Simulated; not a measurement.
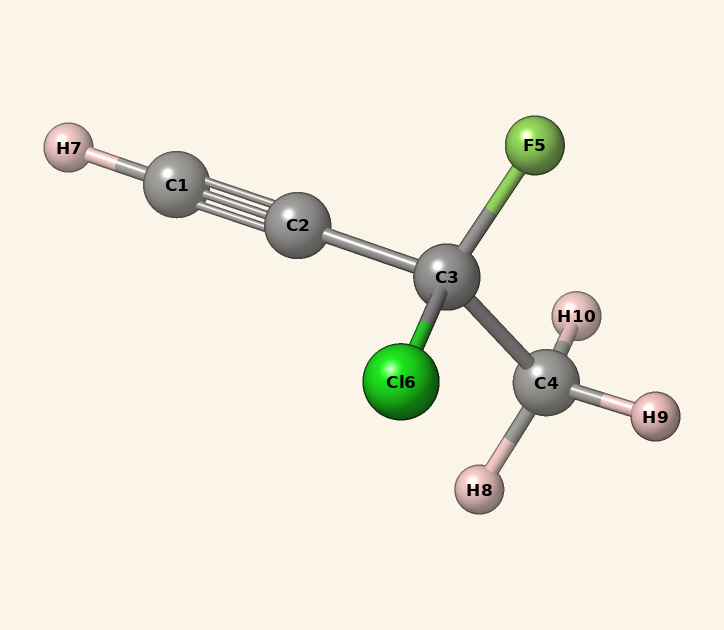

Atoms fade into the background with distance from the viewer. The geometry was computed by an optimisation with PBE0-D4/def2-TZVP. No frequency run is at hand to confirm it as a minimum.

**Which atoms or bonds are stereogenic?**

Centres: C3.

**What are the Cahn–Ingold–Prelog descriptors?**

C3: S (priorities Cl6 > F5 > C2 > C4).

**Write the isomeric SMILES.**

C#C[C@@](C)(F)Cl

Timing: the PBE0-D4/def2-TZVP relaxation behind this (10 atoms in its input) took 34 s of wall time on 4 threads of Arm Neoverse V1. The host was shared, and the program was a development build.
